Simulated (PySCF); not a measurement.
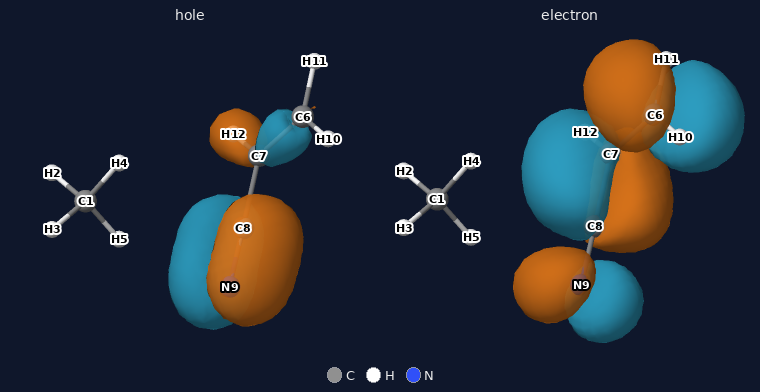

Figure 1: C4H7N, SMILES `C.C=CC#N`. Leading natural transition orbital pair of S₁ (TDA singlet states); the surfaces enclose about 85 % of each orbital's density.

Level of theory: PBE0/def2-SVP (PySCF), at a geometry from GFN2-xTB. The pair's geometry is semi-empirical, so its contact may be too short or too long. Without diffuse functions Rydberg states are missing, so the states' numbers hold for this basis only.

Input

```python
import numpy as np
from pyscf import gto, scf, dft, tdscf
from pyscf.scf import atom_ks, atom_hf
from scipy.linalg import block_diag

def solve(mol, dm0=None, hcore=None):
    mf = (dft.UKS if mol.spin else dft.RKS)(mol, xc='pbe0')
    mf.grids.level = 3
    mf = mf.density_fit(auxbasis='def2-universal-jkfit')
    mf.conv_tol, mf.max_cycle = 1e-8, 80
    if hcore is not None:
        mf.get_hcore = lambda *args: hcore
    mf.kernel(dm0)
    if not mf.converged:
        mf = mf.newton().run(mf.mo_coeff, mf.mo_occ, max_cycle=30)
    assert mf.converged, 'SCF not converged'
    return mf

mol = gto.M(atom='''
C     -2.86280     0.62535    -0.01611
H     -2.88746     0.89601    -1.06380
H     -3.87002     0.43206     0.32872
H     -2.43593     1.43862     0.55692
H     -2.26000    -0.26397     0.11441
C      1.82776     1.14493     0.35387
C      1.35990     0.24381    -0.50184
C      0.62653    -0.88680    -0.08535
N      0.02573    -1.80659     0.24239
H      1.66780     1.05130     1.41550
H      2.38485     2.00319     0.01862
H      1.51231     0.32510    -1.57050
''', basis='def2-svp', charge=0, spin=0, verbose=4)
mf = solve(mol)
td = mf.TDA()
td.nstates, td.singlet, td.conv_tol = 5, True, 1e-5
td.kernel()
td.analyze()
x, y = np.array([p[0] for p in td.xy]), np.array([p[1] + 0 * p[0] for p in td.xy])
f, mu = td.oscillator_strength(), td.transition_dipole()
nto = [td.get_nto(state=i + 1, verbose=4) for i in range(len(td.e))]
# spherically averaged free atoms, for the promolecule
atm = atom_ks.get_atm_nrks(mol, xc='pbe0')
pro = block_diag(*[(atm[a[0]][2] * atm[a[0]][3]) @ atm[a[0]][2].T for a in mol._atom])
np.savez('result.npz', e=td.e, f=f, ok=td.converged, w=[n[0] for n in nto], nto=[n[1] for n in nto], x=x, y=y, c=mf.mo_coeff, occ=mf.mo_occ, eps=mf.mo_energy, pro=pro, mu=mu)
```

Launched as:

```sh
OMP_NUM_THREADS=1 python input.py
```

The run took 3.1 min on 1 thread of Intel(R) Xeon(R) Processor @ 2.50GHz (Skylake/Cascade Lake) (shared host), peak memory 0.59 GiB.

Give its energy and the atoms that hole and electron lie on.

6.35 eV (195 nm), f = 0.000 (dark); the leading pair carries 99 %; hole on N9 (51 %), C8 (36 %) and C7 (6 %), electron on C6 (32 %), N9 (21 %) and C7 (21 %); their centroids lie 1.4 Å apart. In canonical orbitals it is mainly HOMO−1 → LUMO (97 %). The HOMO–LUMO gap is 6.83 eV.
